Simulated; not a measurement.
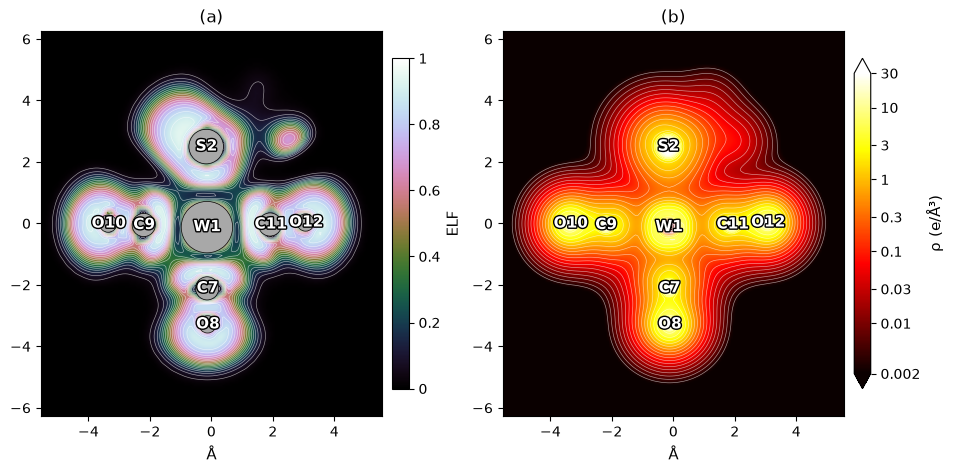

Figure 1: C6H3O5SW (charge −1). (a) ELF; (b) electron density on the plane of atoms S2, W1 and C9. Grey discs cover the atomic cores in the ELF map.

Geometry: r2SCAN-D4/def2-SVP; core potentials replace the inner electrons of W.

Computed with an electronic-structure code, RKS PBE0-D4/def2-TZVPD.

```xyz
16

W     0.3776    0.3425   -0.6912
S     0.3379    0.3702    1.9299
C    -0.9468   -0.8434    2.3864
H    -1.9400   -0.5657    1.9929
H    -1.0168   -0.8854    3.4869
H    -0.7098   -1.8581    2.0222
C     0.4190    0.3288   -2.6831
O     0.4337    0.3118   -3.8546
C     2.4320    0.3432   -0.5713
O     3.5886    0.3417   -0.4977
C    -1.6764    0.3590   -0.6560
O    -2.8360    0.3763   -0.6191
C     0.3927    2.3986   -0.6131
O     0.3980    3.5560   -0.5559
C     0.3718   -1.7092   -0.5816
O     0.3745   -2.8661   -0.4946
```

### What does the map show?

- Atoms in the plane: W, S, C and O.
- C–O (1.17 Å): ρ is about 3.7 e/Å³ halfway; the ELF peaks at about 0.85 between the atoms: a multiple bond.
- C–W (1.99 Å): the density is about 0.88 e/Å³ at the midpoint; the ELF peaks at about 0.90 in the valence shell of C, 0.5 Å from its nucleus, and is about 0.20 at the midpoint.
- W–S (2.62 Å): ρ is about 0.4 e/Å³ halfway; the ELF peaks at about 0.90 in the valence shell of S, 1.0 Å from its nucleus, and is about 0.40 at the midpoint.
- C–W (2.05 Å): ρ at the midpoint is about 0.77 e/Å³; the ELF peaks at about 0.90 in the valence shell of C, 0.5 Å from its nucleus, and is about 0.20 at the midpoint.
- The ELF also peaks beside O8, O10 and O12, away from the bonds: lone-pair regions.

The PBE0-D4/def2-TZVPD single point behind this (16 atoms in its input) needed 43 s of wall time on 4 threads of Arm Neoverse V2. Launch command: `dft run in.yaml --threads 4 --pin off --events-out ev --progress --plain --max-ram 6963MiB`. The host was shared, so the time is rough. The program was a development build.
